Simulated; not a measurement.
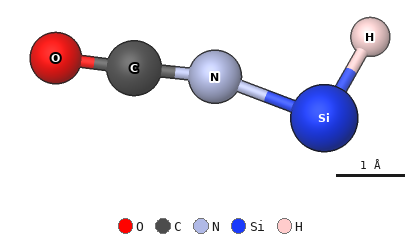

**Figure 1.** The structure as given in the input (ball-and-stick view, seen at a tilt).

Single-point calculation, with input and output: CHNOSi

CHNOSi, computed with wB97M-V/def2-TZVP, RKS.

The geometry was optimised with B3LYP/def2-SVP.

**The input**
```yaml
crystal:
  periodic: [false, false, false]
  atoms:
    - {symbol: O, position_ang: [1.173899, -1.970133, 1.603206]}
    - {symbol: C, position_ang: [0.611654, -1.172717, 0.956462]}
    - {symbol: "N", position_ang: [0.021136, -0.338133, 0.314200]}
    - {symbol: Si, position_ang: [-0.622579, 0.618868, -0.993192]}
    - {symbol: H, position_ang: [-1.403410, 1.584015, -0.087777]}
basis:
  gaussian:
    orbitals: def2-TZVP
hamiltonian:
  xc: {name: wB97M-V}
```

Run as:
```bash
dft run input.yaml --threads 1 --pin off --max-ram 3480MiB --events-out events.jsonl --progress --plain --runs-dir runs
```

**The program's output**
```
Functional definition: wB97M-V
  name "wB97M-V"
  parameter omega = 0.3/bohr
  parameter cx = 0.15
  parameter cx01 = 1.007
  parameter cx10 = 0.259
  parameter css00 = 0.443
  parameter css04 = -1.437
  parameter css10 = -4.535
  parameter css20 = -3.390
  parameter css43 = 4.278
  parameter cos00 = 1.000
  parameter cos10 = 1.358
  parameter cos20 = 2.924
  parameter cos21 = -8.812
  parameter cos60 = -1.390
  parameter cos61 = 9.142
  parameter b = 6.0
  parameter c = 0.01
  gx(w, u) = 1 - cx + cx01*u + cx10*w
  gss(w, u) = css00 + css04*u^4 + css10*w + css20*w^2 + css43*w^4*u^3
  gos(w, u) = cos00 + cos10*w + (cos20 + cos21*u)*w^2 + (cos60 + cos61*u)*w^6
  exchange = spin_sum(e_x_unif_sr(omega)*gx(b97_w, b97_u_x)) + cx*exact_x_sr(omega) + exact_x_lr(omega)
  correlation = spin_sum(e_c_pw_mod_same_spin*gss(b97_w, b97_u_same))
      + integral(e_c_pw_mod_opposite_spin*gos(b97_w_opposite, b97_u_opposite)) + vv10(b, c)
782 factors; their error is unknown
169 factors; integrals over basis functions are off by at most 2.3e-5 eV
mean field evaluation 1: about -12463.2878 eV, gradient 4.9e1 eV
mean field evaluation 2: about -12463.1625 eV, gradient 5.2e1 eV
mean field evaluation 4: about -12467.5202 eV, gradient 2.2e0 eV
mean field evaluation 8: about -12467.5337 eV, gradient 3.2e-2 eV
mean field evaluation 16: about -12467.5606 eV, gradient 2.9e-5 eV
mean field -12467.56063171 eV, -458.1744023992 hartree, gradient 2.9e-5 eV, S^2 0.000000; 0 other end points of the search recorded, 0 dependent functions left out
reference -12467.56067048 eV, -458.1744038239 hartree; 18, 18 occupied and 118, 118 virtual orbitals, 782 factors
Total energy: -12467.56067048 eV, -458.1744038239 hartree
```

**Summary**

- outcome: converged
- total energy: −458.174404 hartree
- basis functions: 136
- SCF solution under orbital rotations: stable
- hardware: 1 thread of Arm Neoverse V2, 112 GiB of memory available, shared host
- wall time: 9.6 s
- peak memory: 0.27 GiB
